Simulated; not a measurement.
# Tc of TiAlPd in the AlB2 type from its phonons, part 2 of 2

Wanted: λ, ω_log and Tc of TiAlPd in the AlB2 type. The cell shown first is a relaxed one, from steps not shown here.

DFT PBEsol, scalar-relativistic, plane waves, PAW; PAW set soft_1.

So far, coupling constant λ: step 2 (electron–phonon run: q 3×3×3, k 6×6×9, scattering 8×8×12) 0.524. Also log mean phonon energy ħω_log (meV): step 2 16.0.

The structure was built from a prototype and need not be the compound's stable phase.

**3. Electron–phonon run: scattering mesh 18×18×20**

The next rung changes the scattering mesh, which samples the Fermi surface.

The input, input.yaml:

```yaml
crystal:
  lattice:
    - [4.3419509678, 0.0, 0.0]
    - [-2.1709754839, 3.7602398401, 0.0]
    - [0.0, 0.0, 2.7797403822]
  atoms:
    - { symbol: Ti, position: [0.0, 0.0, 0.0] }
    - { symbol: Al, position: [0.3333333333, 0.6666666667, 0.5] }
    - { symbol: Pd, position: [0.6666666667, 0.3333333333, 0.5] }
kpoints:
  mp_grid: { grid: [6, 6, 9] }
hamiltonian:
  xc: pbesol
  pseudopotentials: { kind: paw, paw: { folder: soft_1 }, xc_functional: pbe }
scf:
  occupations: { method: methfessel_paxton, width: 0.2 }
output:
  eigenvalues: true
phonons:
  method: dfpt
  qmesh: [3, 3, 3]
  temperatures: { t_max: 1000, t_step: 50 }
  qpath:
    path:
      - [[0.0, 0.0, 0.0], [0.5, 0.0, 0.0], [0.33333333, 0.33333333, 0.0], [0.0, 0.0, 0.0], [0.0, 0.0, 0.5], [0.5, 0.0, 0.5], [0.33333333, 0.33333333, 0.5], [0.0, 0.0, 0.5]]
      - [[0.5, 0.0, 0.5], [0.5, 0.0, 0.0]]
      - [[0.33333333, 0.33333333, 0.5], [0.33333333, 0.33333333, 0.0]]
    npoints: 10
  electrical_resistivity:
    mesh: [18, 18, 20]
    temperatures: [20.0, 50.0, 77.0, 100.0, 150.0, 200.0, 300.0, 400.0, 600.0, 800.0]
  superconductivity: { mesh: [18, 18, 20] }
```

On the command line:

```sh
> dft run input.yaml --threads 4 --pin off --max-ram 12288MiB --backend cpu --events-out ev --progress --plain --runs-dir out
```

Numbers of over 12 decimals in the logs are rounded to 6 here.

What it wrote:

```text
[...]
Crystal: 3 atoms, lattice volume = 45.384 Å³
Basis set: ecut = 420 eV, 915 PW (Γ), exchange–correlation on 60×60×40 points (8 copies of the dense FFT grid, shifted against one another)
Bands: 21, of which v1, the nominal top of the filled ones, is band 17 counted from 1 (16 counted from 0)
Symmetry: 12 space group operations
k-points: 35 of 324 (time reversal used)
[...]
SCF iter   1: F=—  HF=-9927.807613 eV  |F-HF|=—  |Δ(HF+E_count)|=         —  Δρ=6.08e-1  dr2=3.28e2  ethr=3.10e-3  ⟨swp⟩=4.9  Hψ=2805  notcnv=0
[...]
SCF iter  13: F=-9906.965716 eV  HF=-9906.965716 eV  |F-HF|=1.82e-12  |Δ(HF+E_count)|=  1.64e-11  S|Δr|=    0.00e0  Δρ=7.94e-8  dr2=5.99e-12  ethr=1.00e-12  ⟨swp⟩=5.2  Hψ=2990  notcnv=0
SCF 1 converged in 13 iterations: F = -9906.965716 eV  dr2 = 5.99e-12
[...]
NSCF: frozen V_eff on 35 k-points
[...]
SCF iter   1: F=—  HF=-9927.807613 eV  |F-HF|=—  |Δ(HF+E_count)|=         —  Δρ=6.08e-1  dr2=3.28e2  ethr=3.10e-3  ⟨swp⟩=4.9  Hψ=2805  notcnv=0
[...]
SCF iter  13: F=-9906.965716 eV  HF=-9906.965716 eV  |F-HF|=0.00e0  |Δ(HF+E_count)|=  1.64e-11  S|Δr|=    0.00e0  Δρ=7.96e-8  dr2=5.99e-12  ethr=1.00e-12  ⟨swp⟩=3.0  Hψ=1689  notcnv=0
SCF 2 converged in 13 iterations: F = -9906.965716 eV  dr2 = 5.99e-12
[...]
SCF converged after 13 iterations
[...]
Free energy (F): -9906.965716 eV
[...]
Internal energy: -9906.966830 eV  (E = F + TS)
E sigma→0 (E₀):  -9906.965995 eV
Entropy (-TS):   0.001114 eV (0.371 meV/atom)
Fermi energy:    14.483323 eV
[...]
--- Band table (eV; the first three rows and the last of 35) ---
  k-point 0: bands = [... 13 lower, 12.1025, 13.3783, 13.3783, 13.5797, 16.8439, 16.8439, 17.7374, 18.4952]
  k-point 1: bands = [... 13 lower, 11.6850, 13.7728, 13.7728, 13.8696, 16.3836, 16.3836, 17.8326, 19.1555]
  k-point 2: bands = [... 13 lower, 11.0081, 14.4259, 14.4259, 14.5481, 15.7549, 15.7549, 17.9922, 19.8216]
  k-point 34: bands = [... 13 lower, 11.8367, 13.3523, 13.7976, 14.4795, 14.7480, 16.5139, 16.7797, 17.3964]
[...]
ASR residual: 5.443e-5 → 0.000e0 eV/Å²; symmetrization residual: 2.062e-7 eV/Å²
  ASR residual per site (eV/Å²): 6.75e-6 1.93e-5 5.44e-5
  Γ frequencies (cm⁻¹): 0.00 0.00 0.00 68.69 204.67 204.67 234.31 334.85 334.85
--- Phonons (arbitrary-q DFPT): 6 irreducible q on the 3×3×3 mesh ---
[...]
interpolated dispersion: 93 rows × 9 modes
[...]
--- Electrical resistivity: potentials and phonons of a 3×3×3 supercell ---
[...]
at the Fermi level of each mesh (of a tensor a third of its trace):
[...]
18×18×20                     0.9903              4.2521    0.4945    0.5461          16.515
         9×9×10                     1.0192              4.1311    0.5092    0.5660          16.192
  resistivity on the deck's mesh, µΩ·cm:
[...]
20.00     1.0227e-1              no     1.4641e-1     1.4641e-1     1.3983e-2       2.9020e-1         1.1280e-1
     50.00      2.1201e0              no      2.8538e0      2.8538e0     6.5264e-1        2.8292e0          2.1277e0
     77.00      5.7804e0              no      7.5479e0      7.5479e0      2.2453e0        6.6907e0          5.6882e0
    100.00      9.4780e0              no      1.2210e1      1.2210e1      4.0145e0        1.0401e1          9.2587e0
    150.00      1.7749e1              no      2.2581e1      2.2581e1      8.0858e0        1.8649e1          1.7263e1
    200.00      2.5778e1              no      3.2649e1      3.2649e1      1.2038e1        2.6750e1          2.5057e1
    300.00      4.1256e1              no      5.2073e1      5.2073e1      1.9623e1        4.2556e1          4.0111e1
    400.00      5.6482e1              no      7.1174e1      7.1174e1      2.7096e1        5.8224e1          5.4938e1
    600.00      8.7268e1              no      1.0968e2      1.0968e2      4.2435e1        9.0168e1          8.4970e1
    800.00      1.1897e2              no      1.4906e2      1.4907e2      5.8786e1        1.2348e2          1.1594e2
[...]
vibrations of 27 cells: unjudged by the run; compare a larger repeat
[...]
--- Superconductivity: potentials and phonons of a 3×3×3 supercell ---
           mesh         λ    ħω_log (meV)  μ* declared at (meV)
       18×18×20    0.4945          16.515               20.904
         9×9×10    0.5092          16.192               20.877
  λ by the species' shares of the modes' patterns: Ti 0.1714, Al 0.0846, Pd 0.2385
[...]
0.08      2.967         3.042         2.722         2.719         3.068         3.063          3.066
      0.10      2.229         2.280         1.973         1.973         2.309         2.306          2.307
      0.12      1.601         1.635         1.370         1.371         1.687         1.687          1.686
      0.13      1.331         1.357         1.120         1.122         1.424         1.426          1.424
      0.14      1.089         1.109         0.903         0.906         1.192         1.195          1.192
      0.16      0.689         0.702         0.558         0.562         0.813         0.817          0.814
      0.20      0.203         0.207         0.164         0.168         0.336         0.341          0.337
[...]
vibrations of 27 cells: unjudged by the run; compare a larger repeat
[...]
```

Elapsed: 15 min, on 4 threads of Arm Neoverse V1, shared host; peak memory 5.6 GiB; 58 min of CPU time.

This step gave:

```
resistivity at 300 K                 : 41.26 μΩ cm, mean of the axes
coupling constant λ                  : 0.4945
density of states at the Fermi level : 0.9903 states/eV a spin and cell
log mean phonon energy ħω_log        : 16.51 meV
transport coupling constant λ_tr     : 0.5453, 0.5453, 0.5478 (xx, yy, zz)
Drude plasma energy                  : 3.436, 3.436, 5.534 eV (xx, yy, zz)
resistivity times mean free path     : 16.93, 16.93, 6.395 × 10⁻¹⁶ Ω m² (xx, yy, zz)
second-moment phonon energy ħω₂      : 20.90 meV
```

Transition temperatures:

```tsv
μ*	McMillan Tc (K)	Allen–Dynes Tc (K)	isotropic Fermi-surface Tc (K)	isotropic full bandwidth Tc (K)	anisotropic Fermi-surface Tc (K)	anisotropic full bandwidth Tc (K)	anisotropic narrow window Tc (K)
0.08	2.97	3.04	2.72	2.72	3.07	3.06	3.07
0.1	2.23	2.28	1.97	1.97	2.31	2.31	2.31
0.12	1.6	1.63	1.37	1.37	1.69	1.69	1.69
0.13	1.33	1.36	1.12	1.12	1.42	1.43	1.42
0.14	1.09	1.11	0.903	0.906	1.19	1.19	1.19
0.16	0.689	0.702	0.558	0.562	0.813	0.817	0.814
0.2	0.203	0.207	0.164	0.168	0.336	0.341	0.337
```

The Eliashberg function α²F has structure finer than the step of the table below, so its rows give means over 2 meV, whole bins alone (the curve runs from 0.173 to 44.1 meV). Peaks (meV: height): α²F 12.3: 0.262, 16.1: 0.19, 20.6: 0.322, 23.7: 0.71, 38.2: 0.198, 41.6: 0.147; α²F tr 12.3: 0.274, 16.1: 0.223, 20.6: 0.281, 24.0: 0.741, 41.6: 0.197.

Table of Eliashberg function α²F by phonon energy; means over each step:

```tsv
phonon energy (meV)	α²F	α²F tr
2	1.1e-4	1.2e-5
4	0.0236	0.0345
6	0.0452	0.0617
8	0.0376	0.0481
10	0.0532	0.0602
12	0.191	0.205
14	0.0840	0.0943
16	0.148	0.172
18	0.121	0.147
20	0.215	0.211
22	0.206	0.212
24	0.467	0.483
26	0.162	0.159
28	0.0959	0.0890
30	0.0577	0.0631
32	0.0721	0.0904
34	0.0642	0.0857
36	0.0569	0.0600
38	0.1000	0.0369
40	0.0496	0.0550
42	0.0816	0.101
```

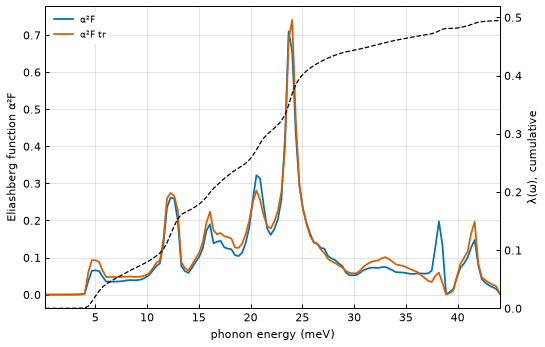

Eliashberg function α²F, plotted against phonon energy. The dashed line is the running λ.

The Eliashberg function α²F has structure finer than the step of the table below, so its rows give means over 2.5 meV, whole bins alone (the curve runs from 0.173 to 44.1 meV). Peaks (meV: height): α²F 12.27: 0.262, 20.56: 0.322, 23.67: 0.71, 38.19: 0.198; Ti 23.67: 0.600; Al 12.27: 0.0351, 38.19: 0.184, 41.65: 0.127; Pd 12.62: 0.211, 16.07: 0.131, 20.56: 0.129, 23.67: 0.0744.

The Eliashberg function α²F by phonon energy; means over each step:

```tsv
phonon energy (meV)	α²F	Ti	Al	Pd
2.5	3.4e-4	6.7e-5	2.6e-5	2.3e-4
5.0	0.0442	0.00115	3.4e-4	0.0427
7.5	0.0367	0.00196	8.1e-4	0.0340
10.0	0.0547	0.00566	0.00463	0.0444
12.5	0.174	0.0136	0.0223	0.138
15.0	0.112	0.0245	0.0105	0.0773
17.5	0.130	0.0315	0.0138	0.0850
20.0	0.211	0.109	0.0157	0.0858
22.5	0.281	0.215	0.0202	0.0460
25.0	0.319	0.248	0.0224	0.0487
27.5	0.109	0.0652	0.0294	0.0143
30.0	0.0603	0.0194	0.0390	0.00197
32.5	0.0719	0.00960	0.0603	0.00195
35.0	0.0587	0.00418	0.0532	0.00129
37.5	0.0934	0.00578	0.0868	8.1e-4
40.0	0.0547	0.00404	0.0474	0.00325
42.5	0.0600	0.00558	0.0501	0.00434
```

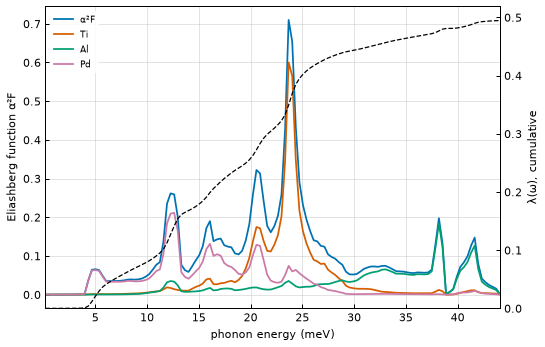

Eliashberg function α²F, plotted against phonon energy. The dashed line is the running λ.

Anisotropic full-bandwidth solution, weighted at the Fermi level. Gaps:

```tsv
mu*	T (K)	mean gap (meV)	5 % (meV)	95 % (meV)	mean Z
0.1	0.577	0.328	0.225	0.413	1.5
0.1	1.15	0.311	0.213	0.392	1.5
0.1	1.73	0.249	0.169	0.315	1.5
0.1	2.08	0.168	0.113	0.213	1.5
0.13	0.356	0.197	0.123	0.257	1.5
0.13	0.713	0.186	0.115	0.244	1.5
0.13	1.07	0.148	0.0912	0.196	1.5
0.13	1.28	0.0999	0.061	0.132	1.5
0.16	0.204	0.108	0.0592	0.149	1.5
0.16	0.409	0.102	0.0551	0.14	1.5
0.16	0.613	0.0811	0.0433	0.112	1.5
0.16	0.735	0.0546	0.0289	0.0755	1.5
```

dTc/da2F against phonon energy:

```tsv
phonon energy (meV)	dTc/da2F (K/meV)
2.5	4.88
5.0	3.50
7.5	2.73
10.0	2.23
12.5	1.88
15.0	1.62
17.5	1.43
20.0	1.26
22.5	1.13
25.0	1.02
27.5	0.932
30.0	0.854
32.5	0.787
35.0	0.728
37.5	0.676
40.0	0.631
42.5	0.590
```

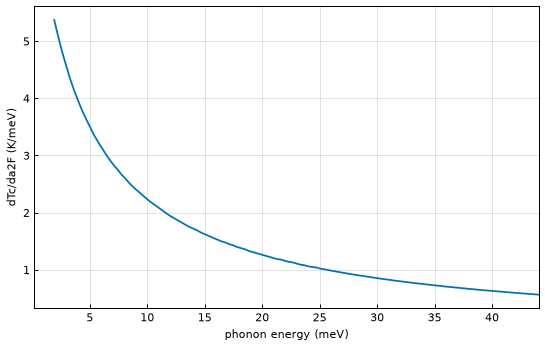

dTc/da2F against phonon energy.

Table of share of the Fermi-level states by lambda of a state:

```tsv
lambda of a state	share of the Fermi-level states
0.309	5.0e-4
0.331	4.0e-4
0.353	0.0825
0.375	0.0902
0.397	0.185
0.418	0.0257
0.440	0.0463
0.462	0.0468
0.484	0.0016
0.506	0.0509
0.528	0.0273
0.549	0.0306
0.571	0.104
0.593	0.130
0.615	0.138
0.637	0.0321
0.659	0.0038
0.680	1.0e-4
0.702	0.0019
0.724	0
0.746	0
0.768	0
0.789	0.0017
0.811	0
```

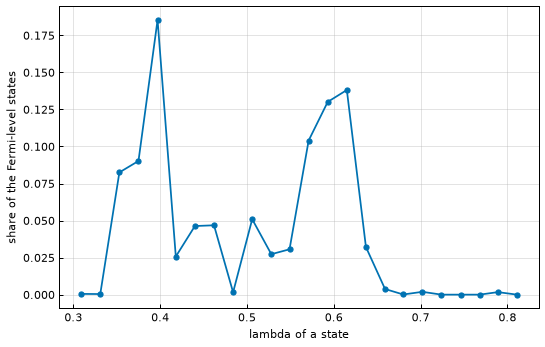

Share of the Fermi-level states against lambda of a state.

**4. Results**

- meshes: q 3×3×3, k 6×6×9, scattering 18×18×20
- coupling constant λ: 0.494
- log mean phonon energy ħω_log: 16.5 meV
- Allen–Dynes Tc at μ* = 0.1: 2.28 K
- Allen–Dynes Tc at μ* = 0.13: 1.36 K
- anisotropic Eliashberg Tc at μ* = 0.1: 2.31 K
- anisotropic Eliashberg Tc at μ* = 0.13: 1.43 K

**Reading.** In the last run (PBEsol, q 3×3×3, k 6×6×9, scattering 18×18×20), with λ = 0.49 and ħω_log = 16.5 meV, Tc at μ* = 0.13 is 1.3 K by McMillan's formula, 1.4 K by Allen and Dynes's and 1.4 K by the anisotropic Eliashberg equations. Raising μ* from 0.10 to 0.16 lowers the Allen–Dynes value from 2.3 to 0.70 K. The mean gap at a quarter of Tc gives 2Δ/k_B Tc = 3.20, against 3.53 in weak-coupling theory. The gap spreads from 0.12 to 0.26 meV over nine tenths of the Fermi surface. By the run's own test λ is not converged in the fine mesh: it moves by 3 % between the two finest, and by up to 6 % in the other runs. The run's transport test calls it not converged in the mesh; ρ(300 K) moves by 12 % in the component that moves most. These meshes are coarse. Over the runs, λ takes the values 0.524 and 0.494, in the order shown. The structure is a hand-built model. The compound is a prototype filled by a generator; whether it can be made, and whether it orders so, was not tested. μ* is a typed number, phonons are harmonic, and spin fluctuations are left out; at μ* = 0.13 McMillan's formula turns 1 % in λ into about 5.1 % in Tc.

[Logs are printed without paths, hosts, clocks, repeated set-up lines and the standing remarks that a program may print on its own settings, such as how far it seeks lower states.]

[Hosts, paths, dates, database ids (printed as entryN), source tags and the programs' standing remarks are cut or masked in the printed files.]
